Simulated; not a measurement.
# Run report: SbW, single-point calculation

System: SbW (Fm-3m, 2 atoms in the cell).
Method: DFT, PBEsol, PAW with the program's default frozen-core files, scalar-relativistic, no spin polarisation.

Its volume is 0.81 times that of the source entry. It belongs to a series of runs on one base structure; here: volume scaled by 0.805, to set the pressure. Figures and captions count atoms from 1; the log counts them from 0 in places.

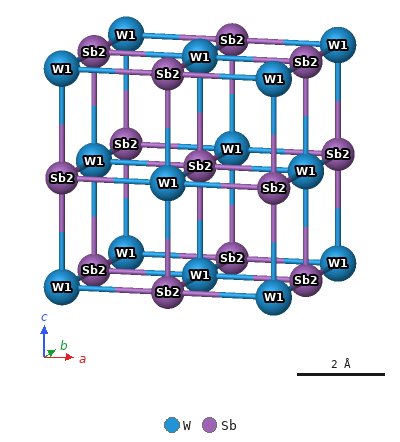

Fig. 1: The input geometry (ball-and-stick view of the cell 4 times as large as that of the calculation, set on its symmetry axes, seen slightly off an axis; atoms are numbered from 1 in the order of the input). An atom can appear more than once, as a periodic image.

### Input
```yaml
crystal:
  lattice:
    - [0.0, 2.5486454151, 2.5486454151]
    - [2.5486454151, 0.0, 2.5486454151]
    - [2.5486454151, 2.5486454151, 0.0]
  atoms:
    - { symbol: W, position: [0.0, 0.0, 0.0] }
    - { symbol: Sb, position: [0.5, 0.5, 0.5] }
kpoints:
  mp_grid: { grid: [13, 13, 13] }
scf:
  occupations: { method: fermi_dirac, width: 0.05 }
hamiltonian:
  xc: pbesol
  pseudopotentials: { kind: paw }
output:
  forces: true
  stress: true
  eigenvalues: true
```

Machine: 1 thread of Arm Neoverse V1, 24 GiB of memory available, shared host.

Run as:
```bash
dft run input.yaml --threads 1 --pin off --max-ram 3584MiB --backend cpu --events-out ev --progress --plain --runs-dir out
```

### Output
```
Engine: dft, aarch64-unknown-linux-gnu
Pseudopotentials: kind: paw
Pseudopotential: W, paw, valence charge 14, recommended cutoff 420 eV (normal), W.paw
Pseudopotential: Sb, paw, valence charge 15, recommended cutoff 420 eV (normal), Sb.paw
Functional definition: PBEsol
  exchange = pbesol_x
  correlation = pbesol_c
Crystal: 2 atoms, lattice volume = 33.110 Å³
Basis set: ecut = 420 eV, 645 PW (Γ), exchange–correlation on 50×50×50 points (8 copies of the dense FFT grid, shifted against one another)
Bands: 19, of which v1, the nominal top of the filled ones, is band 15 counted from 1 (14 counted from 0)
Symmetry: 48 space group operations
Space group: Fm-3m (ITA 225), of the structure as read, at distance tolerance 3.2e-5 Å
k-points: 84 of 2197
Non-local potential: W, projectors of the file, l = 0: 3, l = 1: 2, l = 2: 2, l = 3: 1
Non-local potential: Sb, projectors of the file, l = 0: 2, l = 1: 2, l = 2: 2, l = 3: 2
PAW form: soft (Blöchl's): semilocal exchange-correlation on the pseudo side does not see the compensation charge
PAW frozen core: W, regenerated for the run's functional, and the local potential with it (the file was generated under x = pbe(κ = 0.804, μ = 0.2195149727645171), c = pbe(β = 0.06672455060314922))
PAW frozen core: Sb, regenerated for the run's functional, and the local potential with it (the file was generated under x = pbe(κ = 0.804, μ = 0.2195149727645171), c = pbe(β = 0.06672455060314922))
PAW one-centre angular grid: W, 590 points (default); XC on 64 Gauss nodes
PAW one-centre angular grid: Sb, 590 points (default); XC on 64 Gauss nodes
Initial density: superposition of atomic densities (neutral atoms: chi_scale 0, normalization atom), corrected by the library's trained network
Initial wavefunctions: pseudopotential atomic-orbital guess
Functional: x = pbesol(κ = 0.804, μ = 0.12345679012345678), c = pbesol(β = 0.046)
SCF iter   1: F=—  HF=-16660.923456 eV  |F-HF|=—  |Δ(HF+E_count)|=         —  Δρ=8.52e-3  dr2=1.81e-2  ethr=1.77e-3  ⟨swp⟩=6.0  Hψ=8176  notcnv=0
preconditioner: auto → Kerker (q_TF=auto, 2.669 Å⁻¹)  [metal: Δε(μ)=0.033 eV  Ē_g=20.151 eV  σ=0.050 eV  W_gap=0.17  n_scr=14 (ndim 8)  ℏωp=29.6 eV  f_vac=0.000  D(μ)=2.60/eV (n_scr^D=26)]
SCF iter   2: F=—  HF=-16660.918629 eV  |F-HF|=—  |Δ(HF+E_count)|=   4.83e-3  Δρ=4.36e-3  dr2=4.36e-3  ethr=6.25e-5  ⟨swp⟩=2.4  Hψ=2904  notcnv=0
SCF iter   3: F=—  HF=-16660.917437 eV  |F-HF|=—  |Δ(HF+E_count)|=   1.19e-3  Δρ=1.01e-3  dr2=2.74e-4  ethr=1.50e-5  ⟨swp⟩=2.6  Hψ=2494  notcnv=0
SCF iter   4: F=—  HF=-16660.917344 eV  |F-HF|=—  |Δ(HF+E_count)|=   9.29e-5  Δρ=1.50e-4  dr2=4.40e-6  ethr=9.44e-7  ⟨swp⟩=2.8  Hψ=2582  notcnv=0
SCF iter   5: F=—  HF=-16660.917343 eV  |F-HF|=—  |Δ(HF+E_count)|=   1.82e-6  Δρ=1.78e-5  dr2=9.68e-8  ethr=1.52e-8  ⟨swp⟩=2.2  Hψ=1990  notcnv=0
SCF iter   6: F=-16660.917343 eV  HF=-16660.917343 eV  |F-HF|=2.18e-10  |Δ(HF+E_count)|=   1.91e-8  Δρ=4.71e-6  dr2=5.97e-9  ethr=3.34e-10  ⟨swp⟩=3.2  Hψ=6180  notcnv=0
SCF 1 converged in 6 iterations: F = -16660.917343 eV  dr2 = 5.97e-9
  greatest PAW one-centre occupation: 1.000 electrons in one spin orbital (limit 2), on the W atom at site 0 (counted from 0), in its partial waves of l = 0
```

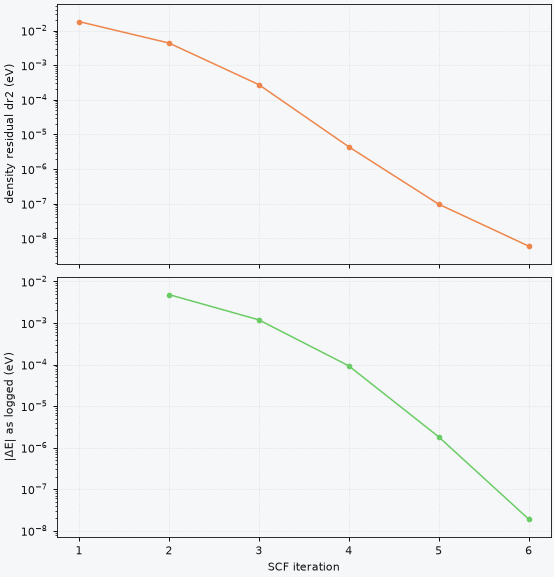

Fig. 2: Convergence of the self-consistent field: density residual dr2 and size of the energy change against the SCF iteration. The residual falls at every step.

```
SCF converged after 6 iterations
Free energy (F): -16660.917343 eV
Harris-Foulkes:  -16660.917343 eV  (|F-HF|=2.18e-10)
Internal energy: -16660.896611 eV  (E = F + TS)
E sigma→0 (E₀):  -16660.906977 eV
Entropy (-TS):   -0.020732 eV (-10.366 meV/atom)
Fermi energy:    21.301533 eV
--- Per-component energies (eV) ---
  E_band       = -113.553780
  E_kinetic    = 677.380745
  E_local      = -1789.991848  (includes V_loc(G=0)·N_el)
  E_nonlocal   = 375.950705
  E_hartree    = 798.294754
  E_xc         = -408.278915
  E_vxc        = -342.757142  (∫ρ·V_xc dr)
  E_paw        = -12941.923163  (= ΣΔE_a)
  E_vpaw       = -630.726522  (= ΣTr[D̂ρ^β])
  E_aug_tail   = -0.000070  (compensation charges beyond the density's cutoff)
  E_ewald      = -3372.882469
  E_core_change = 0.553649  (= ΣΔE_core)
  E_smearing   = -0.020732  (= −TS)
  E_closure    = 0.000000  (closes the sum)
  Σ components = -16660.917343   (vs F -16660.917343, Δ=0.00e0)
--- Forces (eV/Å), atoms counted from 1 ---
  atom   1  W     -0.00000000     0.00000000     0.00000000
  atom   2  Sb     0.00000000     0.00000000     0.00000000
  max |Σ_I F_I| component: 3.75e-29 eV/Å
--- Stress (GPa, compression-positive) ---
       51.715037       0.000000       0.000000
        0.000000      51.715037      -0.000000
        0.000000      -0.000000      51.715037
  P = ⅓ Tr σ = 51.7150 GPa (517.150 kbar)
--- Band table (eV; the first three rows and the last of 84) ---
  k-point 0: bands = ["-52.5834", "-17.0109", "-17.0109", "-17.0109", "-8.4225", "-8.4225", "-8.2923", "-8.2923", "-8.2923", "6.6942", "19.0205", "19.0205", "19.0205", "20.0259", "20.0259", "22.7220", "22.7220", "22.7220", "27.2746"]
  k-point 1: bands = ["-52.5831", "-17.0199", "-17.0145", "-17.0145", "-8.4151", "-8.4151", "-8.2907", "-8.2901", "-8.2901", "6.8230", "18.6957", "18.9756", "18.9756", "19.6607", "19.6607", "22.5181", "23.3617", "23.3617", "27.5454"]
  k-point 2: bands = ["-52.5823", "-17.0449", "-17.0243", "-17.0243", "-8.3947", "-8.3947", "-8.2862", "-8.2838", "-8.2838", "7.2038", "17.8148", "18.4045", "18.4045", "19.5918", "19.5918", "22.1285", "24.6709", "24.6710", "28.2011"]
  k-point 83: bands = ["-52.5774", "-17.1092", "-17.0946", "-17.0913", "-8.4026", "-8.3233", "-8.2729", "-8.2620", "-8.2291", "10.3144", "15.2618", "15.8060", "16.1711", "21.3063", "21.3145", "22.1755", "22.3511", "24.6061", "30.7802"]
```

### Results in brief

```tsv
quantity	value
outcome	converged
space group (tolerance 0.01 Å)	Fm-3m (225)
electrons treated	29
free energy	−16660.9173 eV
Fermi energy	21.302 eV
pressure	51.72 GPa
largest force (length of the vector)	under 0.001 eV/Å
wall time	3.1 s
peak memory	0.34 GiB
```

### Remarks

Spin–orbit coupling is left out, which matters for W. The cell is under a pressure of 52 GPa at this level, so it is not at its equilibrium volume.
